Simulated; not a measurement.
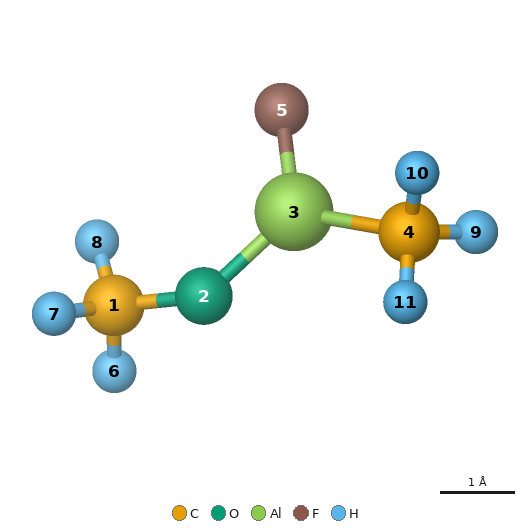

The geometry was computed by an optimisation with PBE0-D4/def2-TZVP.

Which atoms are bonded, and how long are the bonds?

| bond | length (Å) |
| --- | --- |
| C1–O2 | 1.398 |
| C1–H6 | 1.095 |
| C1–H7 | 1.095 |
| C1–H8 | 1.096 |
| O2–Al3 | 1.678 |
| Al3–C4 | 1.930 |
| Al3–F5 | 1.654 |
| C4–H9 | 1.094 |
| C4–H10 | 1.093 |
| C4–H11 | 1.091 |

The PBE0-D4/def2-TZVP relaxation behind this (11 atoms in its input) took 46 s of wall time on 4 threads of Arm Neoverse V2. The host was shared with other jobs. The program was a development build.
